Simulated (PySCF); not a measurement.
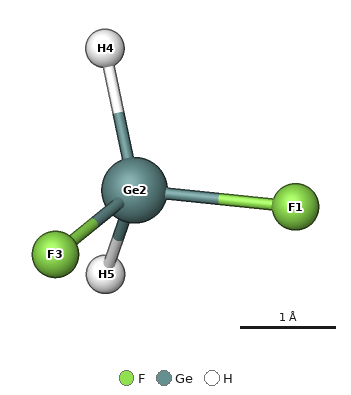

**Figure 1.** The structure as given in the input (ball-and-stick view, seen at a tilt; atoms are numbered from 1 in the order of the input). Sticks mark near contacts. Bond lengths as drawn: F–Ge 1.74 Å and Ge–H 1.53 Å.

## Run report: GeH2F2, NMR shielding calculation

System: GeH2F2 (difluorogermane).
Method: GIAO PBE0/pcSseg-1 NMR shielding, non-relativistic, gas phase (PySCF 2.14.0).

The geometry comes from this level: PBE0-D3(BJ)/ma-def2-SVP. Figures and captions count atoms from 1; the log counts them from 0 in places.

The input
```
{"job": {"kind": "nmr", "xc": "PBE0", "basis": "pcSseg-1", "pop": false}, "charge": 0, "multiplicity": 1}
F     -1.261377     1.096853    -0.026786
Ge    -0.011205    -0.116014     0.000275
F      1.483864     0.771424    -0.107338
H     -0.049733    -0.787113     1.370634
H     -0.145813    -0.948067    -1.272431
```

The first line tells a small driver script what to run in PySCF; the rest is the geometry in Å.

Run as:
```bash
OMP_NUM_THREADS=1 python <driver script> task.json out
```

Output
```
coarse grid: 22960 points
cycle   1  E = -2277.1164808568  dE = -5.886e-01  |g| = 1.181e+00  |ddm| = 2.093e+00
cycle   2  E = -2276.8406270102  dE =  2.759e-01  |g| = 1.793e+00  |ddm| = 1.557e+00
cycle   3  E = -2277.2628299646  dE = -4.222e-01  |g| = 1.956e-01  |ddm| = 1.058e+00
cycle   4  E = -2277.2676674243  dE = -4.837e-03  |g| = 6.013e-02  |ddm| = 1.150e-01
cycle   5  E = -2277.2679892868  dE = -3.219e-04  |g| = 3.146e-03  |ddm| = 2.699e-02
cycle   6  E = -2277.2679903910  dE = -1.104e-06  |g| = 3.397e-04  |ddm| = 2.103e-03
final grid: 46992 points
cycle   7  E = -2277.2680381866  dE = -8.548e-08  |g| = 4.150e-04  |ddm| = 6.581e-04
cycle   8  E = -2277.2680381591  dE =  2.746e-08  |g| = 5.948e-04  |ddm| = 4.758e-04
cycle   9  E = -2277.2680382098  dE = -5.067e-08  |g| = 5.907e-05  |ddm| = 3.028e-04
cycle  10  E = -2277.2680382101  dE = -3.206e-10  |g| = 1.063e-05  |ddm| = 2.424e-05
```

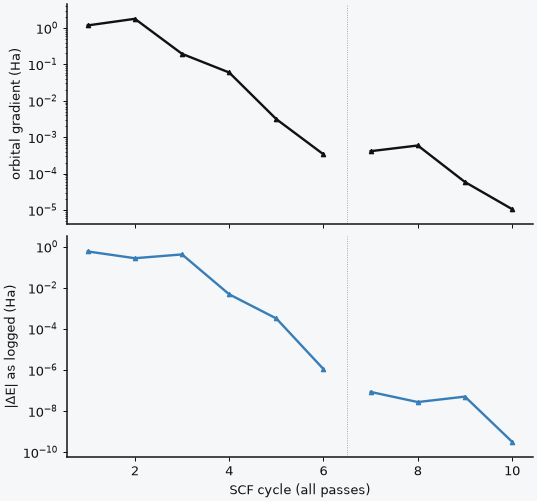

**Figure 2.** Convergence of the self-consistent field: orbital gradient and size of the energy change against the SCF cycle. The dotted line marks the change from a coarse to the final integration grid. The first 6 cycles use a coarse grid, the final grid takes over at cycle 7, and the field converges after 10 cycles in all.

```
converged SCF energy = -2277.2680382101

GIAO shielding tensors (ppm)
atom      isotropic    diamagn.    paramagn.     s11        s22        s33       span
  0 F      344.594     476.380    -131.786    241.828    368.699    423.255    181.426
  1 Ge    1309.085    2754.479   -1445.394   1249.487   1308.846   1368.921    119.434
  2 F      344.562     476.377    -131.815    241.772    368.505    423.410    181.638
  3 H       25.453      26.759      -1.306     19.325     20.347     36.686     17.361
  4 H       25.449      26.746      -1.296     19.324     20.344     36.680     17.355
```

Summary

- outcome: converged
- total energy: −2277.268038 hartree
- HOMO: −10.12 eV
- LUMO: 0.07 eV
- dipole moment: 2.78 D
- isotropic shielding, F: 344.6 ppm
- isotropic shielding, Ge: 1309.1 ppm
- isotropic shielding, H: 25.4 ppm
- hardware: 1 CPU thread, shared host
- wall time: 2.9 s
- peak memory: 0.39 GiB

Spin–orbit coupling is left out, which matters for the heavy atoms.

Hardware used: one thread of Arm Neoverse V1. The machine was shared with other jobs.
